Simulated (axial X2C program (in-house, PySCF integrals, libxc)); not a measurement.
# PbSi: bond curves with and without spin–orbit coupling, part 2 of 2

Computed with an in-house X2C program for linear molecules on PySCF integrals; all-electron X2C, Pb dyall-cv3z, Si dyall-v3z. The steps go on from the part before.

## (9) PBE0, 2c

State followed: Ω = 1 (excess of +ω over −ω: ω = -1/2, ω = 3/2). The scan is laid around 2.550 Å, a first estimate of the minimum, and this SCF restarts from the orbitals of the search.

The SCF at the reference distance of 2.550 Å:

```text
two-component X2C + atomic mean field  PBE0
basis functions 208  fitting functions 1158  grid points 5081
iter        total energy     max residual
   1     -21180.879747691     2.73e+01
   2     -21181.867152175     2.44e+00
   3     -21181.960004038     6.25e-01
   4     -21181.963469708     3.41e-01
   5     -21181.966681564     1.17e-01
   6     -21181.966795236     3.44e-02
   7     -21181.967128324     3.53e-02
   8     -21181.967141275     8.45e-03
   9     -21181.967144993     3.81e-03
  10     -21181.967146369     2.52e-03
  11     -21181.967147817     3.23e-03
  12     -21181.967148495     2.86e-04
  13     -21181.967148540     2.03e-04
  14     -21181.967148562     1.16e-04
  15     -21181.967148566     4.29e-05
  16     -21181.967148566     8.93e-06
converged
one-electron -29434.50794638  Coulomb 8450.33660070  exact exchange -102.34807511  xc functional -313.45084860  nuclear repulsion 238.23350515  atomic mean-field constant -20.23038432
```

Along the bond, energies from the lowest point:

| R (Å) | E (eV) | μ (D) | HOMO (eV) | LUMO (eV) | iterations |
| --- | --- | --- | --- | --- | --- |
| 2.219 | 0.6177 | -1.03 | -5.67 | -3.51 | 42 |
| 2.321 | 0.2569 | -1.17 | -5.62 | -3.37 | 28 |
| 2.397 | 0.1019 | -1.29 | -5.56 | -3.35 | 29 |
| 2.474 | 0.0217 | -1.41 | -5.50 | -3.32 | 23 |
| 2.550 | 0.0000 | -1.53 | -5.44 | -3.28 | 16 |
| 2.639 | 0.0317 | -1.65 | -5.38 | -3.24 | 22 |
| 2.728 | 0.1090 | -1.78 | -5.32 | -3.20 | 21 |
| 2.843 | 0.2525 | -1.93 | -5.25 | -3.15 | 21 |
| 2.983 | 0.4646 | -2.10 | -5.17 | -3.11 | 23 |
| 3.188 | 0.7842 | -2.39 | -5.07 | -3.10 | 26 |

Dipoles are positive if Si is the positive end.

Outer spinors at the reference distance:

```
   ω  occupied  ε (eV)              atomic character     λ mixture
-3/2       yes  -24.72                     100% Pb d  82% δ, 18% π
 3/2       yes  -24.69                     100% Pb d  81% δ, 19% π
-1/2       yes  -24.62                      99% Pb d  59% π, 41% σ
 1/2       yes  -24.61                      99% Pb d  58% π, 42% σ
 5/2       yes  -22.18                     100% Pb d        100% δ
-5/2       yes  -22.12                     100% Pb d        100% δ
-1/2       yes  -22.08                      99% Pb d  59% σ, 41% π
 3/2       yes  -22.05                     100% Pb d  81% π, 19% δ
 1/2       yes  -22.04                      99% Pb d  58% σ, 42% π
-3/2       yes  -22.04                     100% Pb d  82% π, 18% δ
 1/2       yes  -14.56   55% Pb s, 31% Si s, 7% Si p        100% σ
-1/2       yes  -13.94   64% Pb s, 22% Si s, 8% Si p        100% σ
 1/2       yes  -11.01  46% Si s, 27% Pb s, 14% Pb p        100% σ
-1/2       yes  -10.32  54% Si s, 18% Pb s, 17% Pb p        100% σ
-1/2       yes   -6.13   54% Pb p, 39% Si p, 2% Si s  77% π, 23% σ
 1/2       yes   -5.85   55% Pb p, 35% Si p, 5% Si s  65% σ, 35% π
 3/2       yes   -5.63   68% Si p, 27% Pb p, 4% Pb d        100% π
-1/2       yes   -5.44   60% Si p, 30% Pb p, 4% Pb s  71% σ, 29% π
 1/2        no   -3.28            53% Pb p, 42% Si p  65% π, 35% σ
-3/2        no   -3.02            51% Pb p, 46% Si p        100% π
-1/2        no   -2.30   47% Pb p, 43% Si p, 4% Pb d   93% π, 7% σ
 3/2        no   -1.79   66% Pb p, 24% Si p, 5% Si d        100% π
```

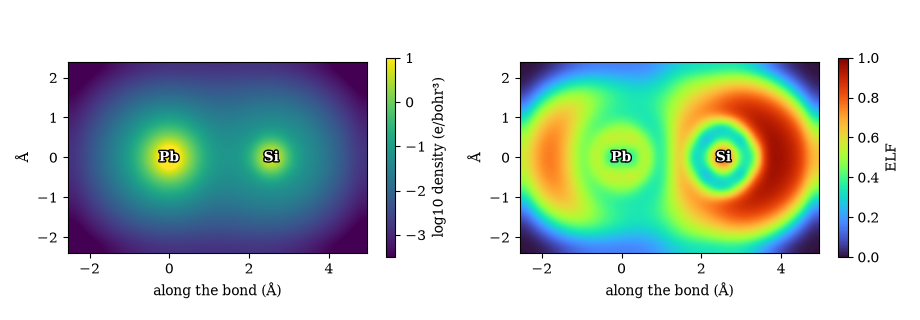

PBE0 fields in a plane through the axis, from a grid of 0.3 Å; Pb lies at z = 0 and Si at z = 2.550 Å; the ELF is damped to zero where the density is low.

Re = 2.545 Å, ωe = 295.6 cm⁻¹, ωexe = 0.928 cm⁻¹, Be = 0.1056 cm⁻¹, De = 1.85 eV, μ = -1.52 D.

## (10) HF, 2c

Output at 2.550 Å:

```text
two-component X2C + atomic mean field  HF
basis functions 208  fitting functions 1158  grid points 5081
iter        total energy     max residual
   1     -21175.560525300     1.04e+00
   2     -21175.600512764     1.55e-02
   3     -21175.602530229     4.85e-02
   4     -21175.603325554     1.74e-02
   5     -21175.603735673     6.62e-03
   6     -21175.604162804     1.78e-02
   7     -21175.604366390     1.19e-02
   8     -21175.604617518     2.29e-03
   9     -21175.604807326     9.44e-03
  10     -21175.605039790     1.30e-02
  11     -21175.605221634     8.63e-03
  12     -21175.605339542     8.60e-04
  13     -21175.605375803     2.42e-03
  14     -21175.605389158     1.79e-03
  15     -21175.605397579     3.79e-04
  16     -21175.605403079     8.78e-04
  17     -21175.605405804     8.09e-04
  18     -21175.605406661     2.65e-04
  19     -21175.605406831     3.04e-05
  20     -21175.605406865     6.69e-05
  21     -21175.605406876     3.32e-05
  22     -21175.605406881     4.13e-06
  23     -21175.605406882     1.06e-05
  24     -21175.605406882     4.18e-06
  25     -21175.605406882     5.01e-07
converged
one-electron -29434.89348713  Coulomb 8450.86927044  exact exchange -409.58431102  xc functional 0.00000000  nuclear repulsion 238.23350515  atomic mean-field constant -20.23038432
```

Re = 2.642 Å, ωe = 225.7 cm⁻¹, ωexe = 1.33 cm⁻¹, Be = 0.09793 cm⁻¹, De = 0.736 eV, μ = -1.93 D.

## (11) TPSS, 2c

Output at 2.550 Å:

```text
two-component X2C + atomic mean field  TPSS
basis functions 208  fitting functions 1158  grid points 5081
iter        total energy     max residual
   1     -21181.552723691     2.42e-01
   2     -21181.554916891     1.15e-02
   3     -21181.555028877     7.37e-02
   4     -21181.555617818     6.53e-03
   5     -21181.555790381     2.97e-02
   6     -21181.555937333     3.98e-03
   7     -21181.555938609     7.41e-04
   8     -21181.555940915     7.03e-04
   9     -21181.555940991     1.47e-04
  10     -21181.555941013     9.41e-05
  11     -21181.555941019     3.14e-05
  12     -21181.555941022     2.67e-05
  13     -21181.555941023     1.06e-05
converged
one-electron -29432.32140972  Coulomb 8448.09292054  exact exchange 0.00000000  xc functional -415.33057267  nuclear repulsion 238.23350515  atomic mean-field constant -20.23038432
```

Re = 2.576 Å, ωe = 281.0 cm⁻¹, Be = 0.103 cm⁻¹, De = 2.03 eV, μ = -1.63 D.

## (12) MP2 and beyond, 2c

Correlated methods: 8 electrons correlated (frozen shells, counted by type: Pb 5 s, 4 p, 3 d, 1 f; Si 2 s, 1 p), 234 virtual spinors in MP2, 90 natural virtuals in coupled cluster.

Output of the correlated part at 2.550 Å:

```text
correlated 8  virtual 234  natural virtual 90  E(MP2) -0.127121144  MP2 remainder -0.003330264
iter   CCSD correlation   residual
   1     -0.142313242   1.33e-01
   2     -0.150608731   6.23e-02
   3     -0.152087048   3.18e-02
   4     -0.153208664   2.13e-02
   5     -0.153644866   1.22e-02
   6     -0.153804269   6.46e-03
   7     -0.153907722   4.08e-03
   8     -0.153915419   2.57e-03
   9     -0.153930339   1.43e-03
  10     -0.153937150   7.09e-04
  11     -0.153943484   3.97e-04
  12     -0.153944202   2.54e-04
  13     -0.153945092   1.61e-04
  14     -0.153945183   9.27e-05
  15     -0.153945837   5.44e-05
  16     -0.153946374   3.34e-05
  17     -0.153946754   2.09e-05
  18     -0.153947082   1.46e-05
  19     -0.153947314   9.85e-06
  20     -0.153947460   6.26e-06
  21     -0.153947500   3.95e-06
  22     -0.153947526   2.58e-06
  23     -0.153947533   1.54e-06
(T) -0.008560469  T1 0.0826  D1 0.1970  max T2 0.078
```

MP2: No constants are quoted: fits of two degrees disagree.

CCSD: Re = 2.563 Å, ωe = 290.7 cm⁻¹, ωexe = 1.33 cm⁻¹, Be = 0.1041 cm⁻¹, De = 1.32 eV. T1 at Re = 0.060 (Lee–Taylor, the printed value over √2).

CCSD(T): Re = 2.564 Å, ωe = 292.4 cm⁻¹, ωexe = 1.13 cm⁻¹, Be = 0.1039 cm⁻¹, De = 1.46 eV. T1 at Re = 0.060 (Lee–Taylor, the printed value over √2).

## (13) A higher determinant, 2c

State: Ω = 2 (excess of +ω over −ω: ω = 1/2, ω = 3/2).

Output at the reference distance:

```text
two-component X2C + atomic mean field  PBE0
basis functions 208  fitting functions 1158  grid points 5081
iter        total energy     max residual
   1     -21180.873194607     2.68e+01
   2     -21181.858385735     2.50e+00
   3     -21181.948804642     4.74e-01
   4     -21181.952130832     5.65e-01
   5     -21181.958801597     1.38e-01
   6     -21181.959030974     1.08e-01
   7     -21181.959872696     3.12e-02
   8     -21181.959893983     1.40e-02
   9     -21181.959899090     3.40e-03
  10     -21181.959900087     2.82e-03
  11     -21181.959900883     1.65e-03
  12     -21181.959901216     8.87e-04
  13     -21181.959901233     1.26e-04
  14     -21181.959901236     1.65e-04
  15     -21181.959901237     3.93e-05
  16     -21181.959901237     8.94e-06
converged
one-electron -29434.41896194  Coulomb 8450.23511459  exact exchange -102.34227767  xc functional -313.43689705  nuclear repulsion 238.23350515  atomic mean-field constant -20.23038432
```

| R (Å) | E above the lowest PBE0 point (eV) |
| --- | --- |
| 2.219 | 0.649 |
| 2.321 | 0.339 |
| 2.397 | 0.225 |
| 2.474 | 0.185 |
| 2.550 | 0.197 |
| 2.639 | 0.258 |
| 2.728 | 0.351 |
| 2.843 | 0.497 |
| 2.983 | 0.691 |

Re = 2.490 Å, ωe = 304 cm⁻¹, ωexe = 1.63 cm⁻¹, Be = 0.1102 cm⁻¹, μ = -1.14 D. Te = 0.18 eV.

## (14) The 2c curves together

Energy (eV) of the followed determinant, 2c, from each level's lowest point:

| R (Å) | PBE0 | HF | MP2 | CCSD | CCSD(T) | TPSS |
| --- | --- | --- | --- | --- | --- | --- |
| 2.219 | 0.618 | 0.799 | 0.649 | n/a | n/a | 0.667 |
| 2.321 | 0.257 | 0.383 | 0.238 | 0.319 | 0.324 | 0.299 |
| 2.397 | 0.102 | 0.196 | 0.074 | 0.133 | 0.136 | 0.134 |
| 2.474 | 0.022 | 0.083 | 0.007 | 0.034 | 0.035 | 0.039 |
| 2.550 | 0.000 | 0.022 | 0.000 | 0.000 | 0.000 | 0.000 |
| 2.639 | 0.032 | 0.000 | 0.039 | 0.019 | 0.019 | 0.011 |
| 2.728 | 0.109 | 0.015 | 0.110 | 0.083 | 0.083 | 0.069 |
| 2.843 | 0.253 | 0.071 | 0.233 | 0.206 | 0.210 | 0.193 |
| 2.983 | 0.465 | 0.168 | 0.411 | n/a | n/a | 0.389 |
| 3.188 | 0.784 | 0.317 | 0.681 | n/a | n/a | 0.708 |

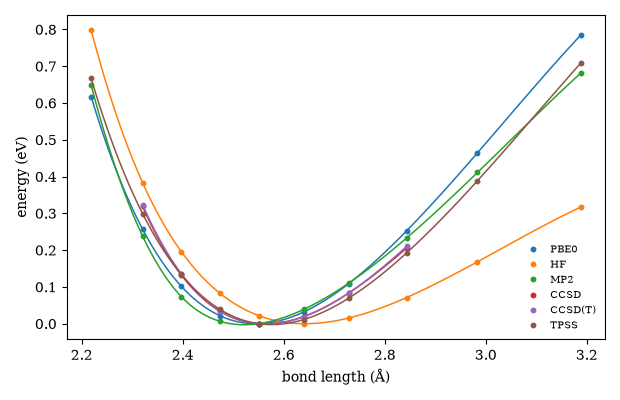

Curves of the followed state, 2c, each from its own lowest point.

The whole job took 4.3 min on 1 thread of Arm Neoverse V1, shared host; peak memory 0.58 GiB.

## (15) Constants

The summary covers parts 1 to 2.

Lowest determinant that the search found at its distance, spin-free: M_S = 1, Λ = 0 (beyond closed shells: π+α, π-α).

Lowest determinant that the search found at its distance, 2c: Ω = 1 (excess of +ω over −ω: ω = -1/2, ω = 3/2).

```tsv
Hamiltonian	level	Re (Å)	ωe (cm⁻¹)	De (eV)	μ (D)
spin-free	PBE0	2.574	325	2.59	-1.62
spin-free	HF	2.540	357	0.944	-1.76
spin-free	CCSD	2.589	325	2.14	n/a
spin-free	CCSD(T)	2.607	313	2.31	n/a
spin-free	TPSS	2.609	305	2.72	-1.73
2c	PBE0	2.545	295.6	1.85	-1.52
2c	HF	2.642	225.7	0.736	-1.93
2c	CCSD	2.563	290.7	1.32	n/a
2c	CCSD(T)	2.564	292.4	1.46	n/a
2c	TPSS	2.576	281.0	2.03	-1.63
```

Dipoles are positive if Si is the positive end. No constants: spin-free MP2 (the points don't follow one smooth fit); 2c MP2 (fits of two degrees disagree).

Time per point (s) on 1 thread of Arm Neoverse V1, shared host (2c runs; CCSD comes with the CCSD(T) run); the times are rough: PBE0 2.6, HF 2.8, CCSD(T) 7.7, TPSS 1.8.

What this shows: At CCSD(T), going from spin-free to two-component changes Re by -42 mÅ, ωe by -6.5 %; at least one of these shifts is too large to ignore. It costs about 2 times the time. De moves by -0.85 eV; both De rest on single-determinant atoms, which can miss part of an open shell's spin–orbit lowering.

De refers to Pb + Si, each in the lowest determinant found, which need not be this curve's own limit. Each curve is one determinant whose occupation by symmetry is held fixed; it was picked as the lowest of a PBE0 search that is not exhaustive. Dissociation energies refer to the lowest single-determinant-based atoms at the same level and basis. Density functionals use the spin component along the axis (collinear). Coupled cluster ran in a truncated set of natural virtual spinors; the MP2 energy of the rest was added. The meta-GGAs lack a current-density term, which matters for open shells with orbital currents, atoms included. With several unpaired electrons one determinant need not be a pure state. At some level an empty orbital lies below a filled one. With the outer-core shells frozen, correlated bond lengths of heavy atoms tend to come out a few hundredths of an ångström too long. T1 at Re is 0.060 (Lee–Taylor), above the customary mark of 0.02.
